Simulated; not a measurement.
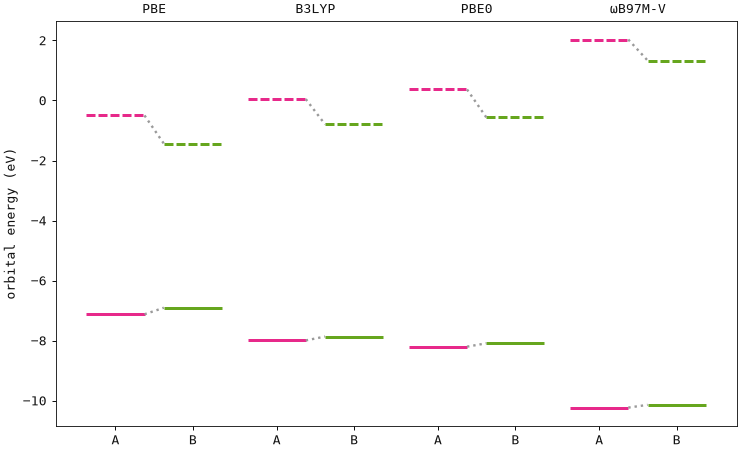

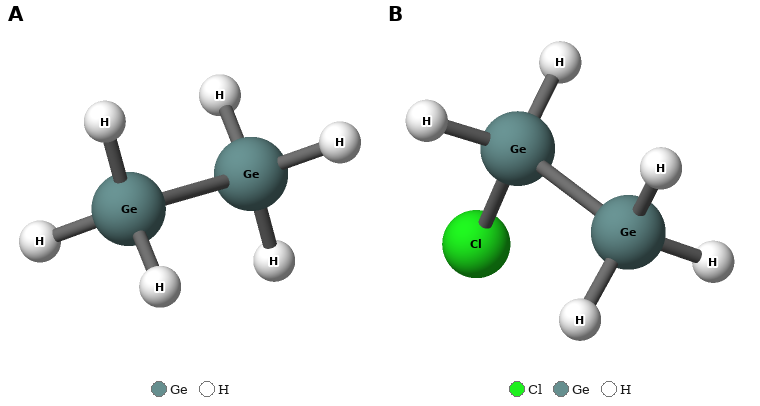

One change: A, Ge₂H₆ (SMILES [GeH3][GeH3]), becomes B, Ge₂H₅Cl (SMILES [Cl][GeH2][GeH3]). H on Ge is replaced by Cl. HOMO (solid) and LUMO (dashed) computed in def2-TZVPP at PBE0-D4/def2-TZVP geometries, both minima by their frequencies, gas phase. Empty levels above zero depend strongly on the basis.

### What does the change do to HOMO and LUMO?

PBE: the HOMO rises by 0.22 eV, the LUMO falls by 0.94 eV, and the separation goes from 6.62 to 5.47 eV. B3LYP: the HOMO rises by 0.13 eV, the LUMO falls by 0.84 eV, and the separation goes from 8.04 to 7.07 eV. PBE0: the HOMO rises by 0.11 eV, the LUMO falls by 0.93 eV, and the separation goes from 8.57 to 7.52 eV. ωB97M-V: the HOMO rises by 0.09 eV, the LUMO falls by 0.70 eV, and the separation goes from 12.26 to 11.47 eV.

### Do the functionals agree on the effect?

They agree on the direction for both levels; the HOMO shift lies between 0.09 and 0.22 eV and the LUMO shift between −0.94 and −0.70 eV, while the separations themselves differ by up to 6.0 eV between functionals.
